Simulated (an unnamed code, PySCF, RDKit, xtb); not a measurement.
# PN3H6: from the formula to a structure, part 2 of 2

Task: start from the formula PN3H6, draw up candidate structures, narrow them down in stages, and characterise the one that lies lowest at 298.15 K.

xtb, the unnamed code and PySCF; isolated molecules.

### 12 Free energies and the winner

Energies in kcal/mol from c420a; G adds the thermal terms to the CCSD(T)/def2-SVP + MP2/def2-TZVPP - MP2/def2-SVP energy. The columns left of the relaxed level are at the tight-binding geometries.

| label | SMILES | spin | GFN2-xTB | HF/STO-3G | r2SCAN-D4/def2-SVP | PBE0-D3(BJ)/def2-SVP | HF/def2-SVP | MP2/def2-SVP | CCSD(T)/def2-SVP + MP2/def2-TZVPP - MP2/def2-SVP | G | share at equilibrium | T1 |
| --- | --- | --- | --- | --- | --- | --- | --- | --- | --- | --- | --- | --- |
| c420a | NP(N)N | singlet | 0.0 | 0.0 | 0.0 | 0.0 | 0.0 | 0.0 | 0.0 | 0.0 | 100.0 % | 0.011 |
| c840a | N=[PH](N)N | singlet | 8.8 | 93.1 | 16.6 | 18.3 | 19.7 | 17.5 | 11.4 | 10.3 | < 0.1 % | 0.013 |
| c134b | NN[P@H]N | singlet | 35.2 | 21.2 | 35.1 | 35.8 | 36.7 | 38.1 | 43.0 | 43.3 | < 0.1 % | 0.010 |

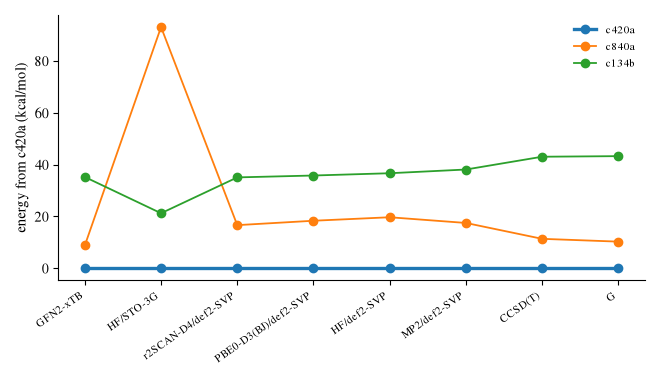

The finalists at each level, measured from c420a.

Lowest found: c420a, `NP(N)N`, a singlet of point group C1. Bond lengths: N1–P4 1.746 Å, N2–P4 1.702 Å, N3–P4 1.707 Å, N1–H5 1.019 Å, N1–H6 1.019 Å, N2–H7 1.012 Å, N2–H8 1.017 Å, N3–H9 1.019 Å, N3–H10 1.015 Å. Some angles: N1–P4–N2 97.0°, N1–P4–N3 93.1°, N2–P4–N3 107.9°, P4–N1–H5 110.5°, P4–N1–H6 111.2°, P4–N2–H7 118.0°, P4–N2–H8 119.6°, P4–N3–H9 116.3°, P4–N3–H10 114.2°, H5–N1–H6 107.9°.

```xyz
10

N     0.4595   -1.3220    1.9870
N     0.7186   -1.4983   -0.5757
N    -0.9682    0.2776    0.6879
P     0.6448   -0.2733    0.6035
H     0.1592   -0.7890    2.8019
H     1.3378   -1.7827    2.2196
H     1.5238   -1.5208   -1.1883
H     0.3237   -2.4141   -0.3745
H    -1.6923   -0.4398    0.6776
H    -1.1863    1.0275    0.0395
```

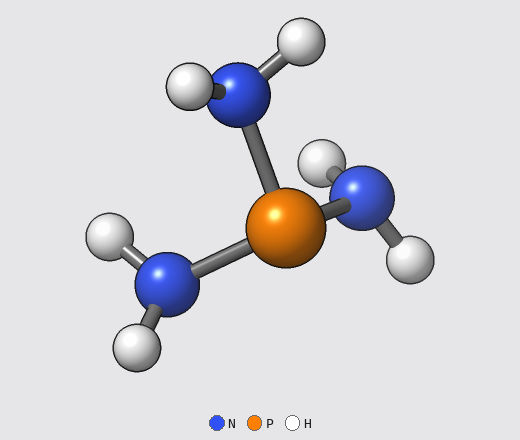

The lowest structure found, seen from a chosen angle (nitrogen blue, phosphorus orange, hydrogen white).

### 13 Density, orbitals and dipole (PBE0/def2-TZVPD)

File input.yaml:

```yaml
crystal:
  periodic: [false, false, false]
  atoms:
    - {symbol: N, position_ang: [0.459530, -1.321992, 1.986999]}
    - {symbol: "N", position_ang: [0.718606, -1.498343, -0.575743]}
    - {symbol: N, position_ang: [-0.968155, 0.277553, 0.687867]}
    - {symbol: P, position_ang: [0.644844, -0.273268, 0.603533]}
    - {symbol: H, position_ang: [0.159213, -0.789048, 2.801877]}
    - {symbol: H, position_ang: [1.337759, -1.782718, 2.219563]}
    - {symbol: H, position_ang: [1.523782, -1.520805, -1.188295]}
    - {symbol: H, position_ang: [0.323686, -2.414141, -0.374491]}
    - {symbol: H, position_ang: [-1.692321, -0.439844, 0.677620]}
    - {symbol: H, position_ang: [-1.186341, 1.027535, 0.039535]}
basis:
  gaussian: {orbitals: def2-TZVPD}
magnetization: {spin_polarized: false, initial_magnetization: 0}
hamiltonian: {xc: {name: PBE0}}
output: {forces: true, orbitals: {seedname: orbitals}}
```

Run with:

```sh
$ dft run input.yaml --threads 1 --pin off --max-ram 2610MiB --events-out events.jsonl --progress --plain --runs-dir runs
```

Log (excerpt; [...] marks lines left out):

```text
Warning: RAYON_NUM_THREADS=1 ignored (pool sized by the plan → 1); use --threads N
Functional definition: PBE0
  name "PBE0"
[...]
1135 factors; their error is unknown
[...]
mean field -13851.28967875 eV, -509.0255069526 hartree, gradient 2.3e-5 eV, S^2 0.000000; 0 other end points of the search recorded, 0 dependent functions left out
[...]
reference -13851.28971447 eV, -509.0255082656 hartree; 21, 21 occupied and 187, 187 virtual orbitals, 1135 factors
[...]
Atom 5 at     1.337759    -1.782718     2.219563 Å, force    -0.201390     0.096924    -0.068738 eV/Å
Atom 6 at     1.523782    -1.520805    -1.188295 Å, force    -0.208760     0.027457     0.183270 eV/Å
Atom 7 at     0.323686    -2.414141    -0.374491 Å, force     0.124150     0.236484    -0.067082 eV/Å
Atom 8 at    -1.692321    -0.439844     0.677620 Å, force     0.167384     0.177901     0.005867 eV/Å
Atom 9 at    -1.186341     1.027535     0.039535 Å, force     0.075041    -0.189752     0.156204 eV/Å
Dipole moment:     0.014601    -0.230295    -0.040230 e Å
```

It took 11 s on 1 thread of AMD EPYC (Zen 3), shared host.

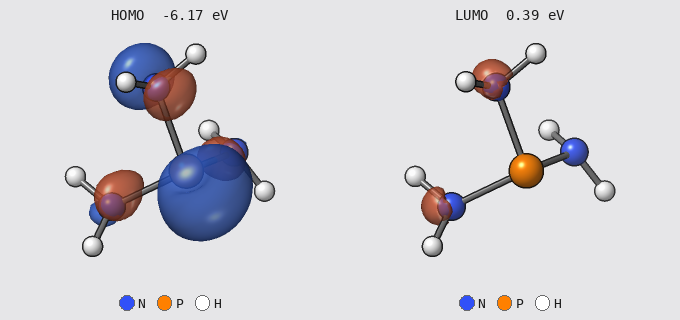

Frontier orbitals of this run, surfaces at ±0.2 Å^-3/2.

### 14 Frequencies after a tight-binding relaxation (GFN2-xTB)

File start.xyz:

```xyz
10
c420a
N      0.459530    -1.321992     1.986999
N      0.718606    -1.498343    -0.575743
N     -0.968155     0.277553     0.687867
P      0.644844    -0.273268     0.603533
H      0.159213    -0.789048     2.801877
H      1.337759    -1.782718     2.219563
H      1.523782    -1.520805    -1.188295
H      0.323686    -2.414141    -0.374491
H     -1.692321    -0.439844     0.677620
H     -1.186341     1.027535     0.039535
```

Run with:

```sh
$ xtb start.xyz --gfn 2 --ohess tight
```

Log (excerpt; [...] marks lines left out):

```text
[...]
         ::                     SUMMARY                     ::
         :::::::::::::::::::::::::::::::::::::::::::::::::::::
         :: total energy             -14.366861702203 Eh    ::
         :: gradient norm              0.000156254516 Eh/a0 ::
         :: HOMO-LUMO gap              6.015741915961 eV    ::
         ::.................................................::
         :: SCC energy               -14.506141012144 Eh    ::
         :: -> isotropic ES            0.035174621193 Eh    ::
         :: -> anisotropic ES         -0.001918864123 Eh    ::
         :: -> anisotropic XC          0.010663294176 Eh    ::
         :: -> dispersion             -0.005227821046 Eh    ::
         :: repulsion energy           0.139279309941 Eh    ::
         :: add. restraining           0.000000000000 Eh    ::
         :: total charge               0.000000000000 e     ::
         :::::::::::::::::::::::::::::::::::::::::::::::::::::
[...]
          | TOTAL ENERGY              -14.366861702203 Eh   |
          | TOTAL ENTHALPY            -14.282685781971 Eh   |
          | TOTAL FREE ENERGY         -14.318813371991 Eh   |
          | GRADIENT NORM               0.000156254623 Eh/α |
[...]
```

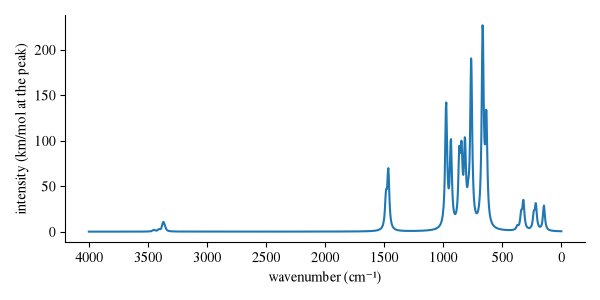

Harmonic infrared spectrum, unscaled, lines broadened by 10 cm⁻¹.

### 15 Electronic excitations (TD-B3LYP/def2-SVPD)

An in-house driver calls PySCF's response routines at TD-B3LYP/def2-SVPD; it has no typed input.

Log:

```text
coarse grid: 8536 points
cycle   1  E = -508.9279746900  dE =  3.526e-01  |g| = 6.088e-01  |ddm| = 3.885e+00
cycle   2  E = -508.8207005972  dE =  1.073e-01  |g| = 9.184e-01  |ddm| = 3.062e+00
cycle   3  E = -509.0098513136  dE = -1.892e-01  |g| = 4.345e-02  |ddm| = 1.799e+00
cycle   4  E = -509.0102398543  dE = -3.885e-04  |g| = 2.430e-02  |ddm| = 9.318e-02
cycle   5  E = -509.0103670430  dE = -1.272e-04  |g| = 7.718e-03  |ddm| = 4.381e-02
cycle   6  E = -509.0103805042  dE = -1.346e-05  |g| = 1.276e-03  |ddm| = 1.304e-02
cycle   7  E = -509.0103808907  dE = -3.865e-07  |g| = 3.315e-04  |ddm| = 2.088e-03
final grid: 77136 points
cycle   8  E = -509.0597804451  dE = -2.113e-05  |g| = 4.999e-03  |ddm| = 4.613e-02
cycle   9  E = -509.0597738743  dE =  6.571e-06  |g| = 7.498e-03  |ddm| = 2.148e-02
cycle  10  E = -509.0597862022  dE = -1.233e-05  |g| = 4.050e-04  |ddm| = 1.204e-02
cycle  11  E = -509.0597862416  dE = -3.937e-08  |g| = 1.771e-04  |ddm| = 9.242e-04
cycle  12  E = -509.0597862480  dE = -6.416e-09  |g| = 7.191e-05  |ddm| = 3.041e-04
cycle  13  E = -509.0597862492  dE = -1.171e-09  |g| = 1.285e-05  |ddm| = 1.198e-04
cycle  14  E = -509.0597862492  dE = -3.729e-11  |g| = 2.094e-06  |ddm| = 1.866e-05
converged SCF energy = -509.0597862492

Static polarisability (au): isotropic 55.235, principal 50.241 56.486 58.977

Singlet excitations
state   eV       nm        f      main configurations
  1   5.6853    218.1   0.01332   H->L 0.95
  2   6.0952    203.4   0.08594   H->L+1 0.85, H->L+2 0.08
  3   6.1373    202.0   0.07730   H->L+2 0.88, H->L+1 0.09
  4   6.6193    187.3   0.03586   H-1->L 0.94
  5   6.9037    179.6   0.03807   H-1->L+1 0.48, H-1->L+2 0.39
  6   6.9692    177.9   0.03500   H-1->L+2 0.52, H-1->L+1 0.39
  7   7.1047    174.5   0.20745   H->L+3 0.97
  8   7.3666    168.3   0.00880   H->L+4 0.77, H-2->L 0.13

Triplet excitations (Tamm-Dancoff, eV): 4.9245 5.3791 5.5298
```

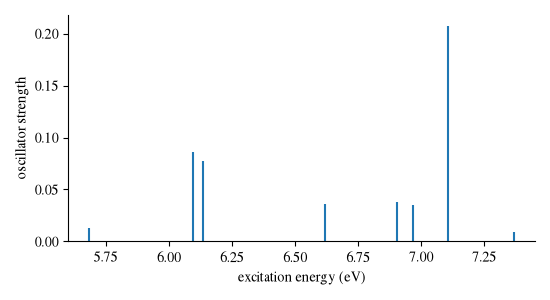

Vertical excitations as sticks.

The roots found:

```csv
excited state,energy (eV),strength
1,5.685,0.0133
2,6.095,0.0859
3,6.137,0.0773
4,6.619,0.0359
5,6.904,0.0381
6,6.969,0.0350
7,7.105,0.2074
8,7.367,0.0088
```

### 16 NMR shieldings (GIAO PBE0/pcSseg-1)

An in-house driver calls PySCF's response routines at GIAO PBE0/pcSseg-1; it has no typed input.

Log:

```text
coarse grid: 8536 points
cycle   1  E = -508.8142798746  dE =  3.767e-01  |g| = 5.637e-01  |ddm| = 2.824e+00
cycle   2  E = -508.7732919969  dE =  4.099e-02  |g| = 7.203e-01  |ddm| = 8.853e-01
cycle   3  E = -508.8805508981  dE = -1.073e-01  |g| = 3.955e-02  |ddm| = 5.190e-01
cycle   4  E = -508.8808687999  dE = -3.179e-04  |g| = 1.752e-02  |ddm| = 5.282e-02
cycle   5  E = -508.8809325476  dE = -6.375e-05  |g| = 6.258e-03  |ddm| = 1.977e-02
cycle   6  E = -508.8809402425  dE = -7.695e-06  |g| = 1.672e-03  |ddm| = 5.390e-03
final grid: 77136 points
cycle   7  E = -508.8944334603  dE = -1.573e-05  |g| = 8.878e-03  |ddm| = 1.756e-02
cycle   8  E = -508.8944204930  dE =  1.297e-05  |g| = 1.205e-02  |ddm| = 1.340e-02
cycle   9  E = -508.8944496980  dE = -2.920e-05  |g| = 1.713e-04  |ddm| = 7.674e-03
cycle  10  E = -508.8944497033  dE = -5.277e-09  |g| = 9.418e-05  |ddm| = 2.361e-04
cycle  11  E = -508.8944497049  dE = -1.612e-09  |g| = 4.290e-05  |ddm| = 1.005e-04
cycle  12  E = -508.8944497053  dE = -3.859e-10  |g| = 7.787e-06  |ddm| = 3.826e-05
converged SCF energy = -508.8944497053

GIAO shielding tensors (ppm)
atom      isotropic    diamagn.    paramagn.     s11        s22        s33       span
  0 N      208.014     319.098    -111.085    141.338    238.559    244.144    102.806
  1 N      197.084     321.359    -124.275    156.378    170.544    264.328    107.950
  2 N      195.375     321.421    -126.046    161.280    179.170    245.674     84.394
  3 P      243.181     963.475    -720.294    182.330    210.028    337.185    154.855
  4 H       30.792      30.902      -0.109     23.591     27.716     41.070     17.478
  5 H       31.132      30.442       0.690     24.794     27.593     41.008     16.214
  6 H       29.387      31.757      -2.370     23.594     25.236     39.332     15.738
  7 H       29.877      31.493      -1.616     24.652     26.616     38.362     13.710
  8 H       29.771      32.251      -2.481     24.641     27.095     37.576     12.936
  9 H       29.913      32.630      -2.717     23.948     25.884     39.907     15.959
```

Isotropic shieldings, averaged over atoms that the bond graph makes equivalent (absolute, not shifts):

```csv
atoms,shielding (ppm)
"N1, N2, N3",200.2
P4,243.2
"H5, H6, H7, H8, H9, H10",30.15
```

### 17 The cation at the same geometry (PBE0/def2-TZVPD)

File input.yaml:

```yaml
basis:
  gaussian: {orbitals: def2-TZVPD}
crystal:
  periodic: [false, false, false]
  atoms:
    - {symbol: "N", position_ang: [0.459530, -1.321992, 1.986999]}
    - {symbol: N, position_ang: [0.718606, -1.498343, -0.575743]}
    - {symbol: N, position_ang: [-0.968155, 0.277553, 0.687867]}
    - {symbol: P, position_ang: [0.644844, -0.273268, 0.603533]}
    - {symbol: H, position_ang: [0.159213, -0.789048, 2.801877]}
    - {symbol: H, position_ang: [1.337759, -1.782718, 2.219563]}
    - {symbol: H, position_ang: [1.523782, -1.520805, -1.188295]}
    - {symbol: H, position_ang: [0.323686, -2.414141, -0.374491]}
    - {symbol: H, position_ang: [-1.692321, -0.439844, 0.677620]}
    - {symbol: H, position_ang: [-1.186341, 1.027535, 0.039535]}
magnetization: {spin_polarized: true, initial_magnetization: 1}
hamiltonian: {xc: {name: PBE0}}
total_charge: 1
```

Run with:

```sh
$ dft run input.yaml --threads 1 --pin off --max-ram 2610MiB --events-out events.jsonl --progress --plain --runs-dir runs
```

Log (excerpt; [...] marks lines left out):

```text
Warning: RAYON_NUM_THREADS=1 ignored (pool sized by the plan → 1); use --threads N
[... 2 set-up lines as earlier in the session ...]
[...]
1135 factors; their error is unknown
[...]
mean field -13843.01727788 eV, -508.7215018280 hartree, gradient 4.7e-5 eV, S^2 0.760256; 2 other end points of the search recorded, 0 dependent functions left out
reference -13843.01731001 eV, -508.7215030086 hartree; 21, 20 occupied and 187, 188 virtual orbitals, 1135 factors
Total energy: -13843.01731001 eV, -508.7215030086 hartree
```

Run time: 20 s. Hardware: 1 thread of AMD EPYC (Zen 3), shared host; peak memory 0.55 GiB.

Difference from the parent: 8.27 eV.

### 18 The anion at the same geometry (PBE0/def2-TZVPD)

File input.yaml:

```yaml
crystal:
  periodic: [false, false, false]
  atoms:
    - symbol: "N"
      position_ang: [0.459530, -1.321992, 1.986999]
    - symbol: N
      position_ang: [0.718606, -1.498343, -0.575743]
    - symbol: "N"
      position_ang: [-0.968155, 0.277553, 0.687867]
    - symbol: P
      position_ang: [0.644844, -0.273268, 0.603533]
    - symbol: H
      position_ang: [0.159213, -0.789048, 2.801877]
    - symbol: H
      position_ang: [1.337759, -1.782718, 2.219563]
    - symbol: H
      position_ang: [1.523782, -1.520805, -1.188295]
    - symbol: H
      position_ang: [0.323686, -2.414141, -0.374491]
    - symbol: H
      position_ang: [-1.692321, -0.439844, 0.677620]
    - symbol: H
      position_ang: [-1.186341, 1.027535, 0.039535]
basis:
  gaussian:
    orbitals: def2-TZVPD
total_charge: -1
magnetization:
  spin_polarized: true
  initial_magnetization: 1
hamiltonian:
  xc: {name: PBE0}
scf:
  lower_state_search: "off"
```

Run with:

```sh
$ dft run input.yaml --threads 1 --pin off --max-ram 2610MiB --events-out events.jsonl --progress --plain --runs-dir runs
```

Log (excerpt; [...] marks lines left out):

```text
Warning: RAYON_NUM_THREADS=1 ignored (pool sized by the plan → 1); use --threads N
[... 2 set-up lines as earlier in the session ...]
[...]
1135 factors; their error is unknown
[...]
mean field -13849.85893159 eV, -508.9729279644 hartree, gradient 2.2e-6 eV, S^2 0.750549; 0 other end points of the search recorded, 0 dependent functions left out
reference -13849.85896354 eV, -508.9729291385 hartree; 22, 21 occupied and 186, 187 virtual orbitals, 1135 factors
Total energy: -13849.85896354 eV, -508.9729291385 hartree
Checks for a lower state left out: stability, starts, cluster_reference, orbital_swaps, neighbouring_geometries, increment
```

Wall time 15 s (1 thread of AMD EPYC (Zen 3), shared host).

Parent less the species with the added electron: -1.43 eV. The extra electron isn't bound at this geometry, so the number measures the basis, not the molecule.

### 19 The triplet at the same geometry (PBE0/def2-TZVPD)

File input.yaml:

```yaml
basis:
  gaussian: {orbitals: def2-TZVPD}
crystal:
  periodic: [false, false, false]
  atoms:
    - {symbol: N, position_ang: [0.459530, -1.321992, 1.986999]}
    - {symbol: "N", position_ang: [0.718606, -1.498343, -0.575743]}
    - {symbol: N, position_ang: [-0.968155, 0.277553, 0.687867]}
    - {symbol: P, position_ang: [0.644844, -0.273268, 0.603533]}
    - {symbol: H, position_ang: [0.159213, -0.789048, 2.801877]}
    - {symbol: H, position_ang: [1.337759, -1.782718, 2.219563]}
    - {symbol: H, position_ang: [1.523782, -1.520805, -1.188295]}
    - {symbol: H, position_ang: [0.323686, -2.414141, -0.374491]}
    - {symbol: H, position_ang: [-1.692321, -0.439844, 0.677620]}
    - {symbol: H, position_ang: [-1.186341, 1.027535, 0.039535]}
magnetization: {spin_polarized: true, initial_magnetization: 2}
hamiltonian: {xc: {name: PBE0}}
```

Run with:

```sh
$ dft run input.yaml --threads 1 --pin off --max-ram 2610MiB --events-out events.jsonl --progress --plain --runs-dir runs
```

Log (excerpt; [...] marks lines left out):

```text
Warning: RAYON_NUM_THREADS=1 ignored (pool sized by the plan → 1); use --threads N
[... 2 set-up lines as earlier in the session ...]
[...]
1135 factors; their error is unknown
[...]
mean field -13846.60704788 eV, -508.8534234423 hartree, gradient 2.3e-5 eV, S^2 2.005792; 5 other end points of the search recorded, 0 dependent functions left out
reference -13846.60708870 eV, -508.8534249424 hartree; 22, 20 occupied and 186, 188 virtual orbitals, 1135 factors
Total energy: -13846.60708870 eV, -508.8534249424 hartree
```

Run time: 28 s. Hardware: 1 thread of AMD EPYC (Zen 3), shared host; peak memory 0.56 GiB.

It lies 4.68 eV above the singlet.

### 20 Summary of results

This closing draws on all 2 parts.

```
                                                       quantity                                                                    value
                                         lowest structure found                                                      NP(N)N, singlet, C1
                                                  next finalist                           N=[PH](N)N, singlet, 10.3 kcal/mol higher in G
                      share at equilibrium, among the finalists                                                                  100.0 %
                                                         funnel  21 starts, 20 minima at GFN2-xTB, 7 screening runs, 3 relaxed, 3 ranked
harmonic wavenumbers, lowest and highest (PBE0-D3(BJ)/def2-SVP)                                                        158 and 3717 cm⁻¹
                            rotational constants, same geometry                                              0.2407, 0.2056, 0.1383 cm⁻¹
                                dipole moment (PBE0/def2-TZVPD)                                                                   1.13 D
                                  HOMO energy (PBE0/def2-TZVPD)                                                                 -6.17 eV
                                  LUMO energy (PBE0/def2-TZVPD)                                                                  0.39 eV
                                HOMO–LUMO gap (PBE0/def2-TZVPD)                                                                  6.56 eV
                         lowest excitation (TD-B3LYP/def2-SVPD)                                                      5.69 eV (f = 0.013)
                   strongest of the states computed, same level                                                      7.10 eV (f = 0.207)
            lowest triplet excitation, same level, Tamm-Dancoff                                                                  4.92 eV
                                     vertical ionisation energy                                                                  8.27 eV
                                     vertical electron affinity                       -1.43 eV (unbound: the value depends on the basis)
                                  vertical triplet less singlet                                                                 +4.68 eV
```

The lowest structure found is `NP(N)N`. The margin of 10.3 kcal/mol over the next finalist is beyond the usual error of the last level; it says nothing of structures that weren't ranked. GFN2-xTB, HF/STO-3G, r2SCAN-D4/def2-SVP, PBE0-D3(BJ)/def2-SVP, HF/def2-SVP and MP2/def2-SVP already put its bonding pattern lowest among the structures in one piece. The search is not exhaustive (a finite list of starts, one conformer a finalist), so a lower isomer can't be ruled out. Patterns outside the rules of the enumeration were met only by chance.
